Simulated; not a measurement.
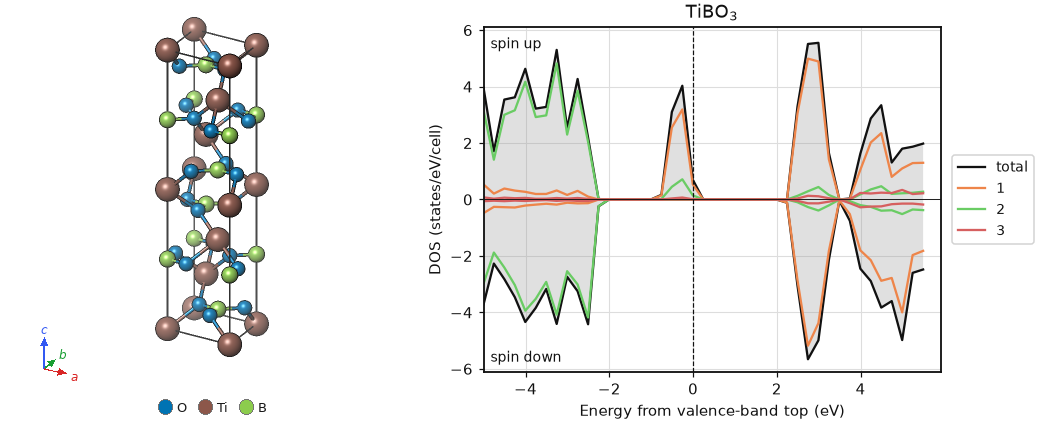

Density of states, beside the structure. Energies are counted from the top of the valence band. The partial curves are projected on Löwdin-orthogonalised atomic shells. Spin-down states are drawn negative.

The material is TiBO3, space group R-3c, 10 atoms in the cell, a structure borrowed from another compound.

Level of theory: DFT with r2SCAN, PAW plane waves, U = 3.76 eV, J = 0.53 eV on Ti d, spin-polarised, 5×5×5 k mesh, 500 eV cutoff, Gaussian smearing of 0.018 eV.

> The numbered curves are projections. Which is which? The candidates: B 2p, O 2p, Ti 3d.

1 is Ti 3d; 2 is O 2p; 3 is B 2p.

> Metal or insulator, going by the density of states?

There is a gap; over the k points computed it is 2.29 eV.

The run kept no symmetry, so the electronic state (orbital or magnetic order) can be less symmetric than the lattice. The structure was built from a prototype or by substitution, so it need not be a known phase. The atoms aren't at rest in this cell (largest force 1.6 eV/Å), so the relaxed material can differ.

Time and hardware: the run behind this (10 atoms in its input) took 2.1 min of wall time on 2 threads of AMD EPYC 7R43 (Zen 3). Launch command: `dft run input.yaml --threads 2 --pin off --max-ram 5120MiB --backend cpu --events-out ev --progress --plain --runs-dir out`. The host was shared, so the time is rough. The program was a development build.
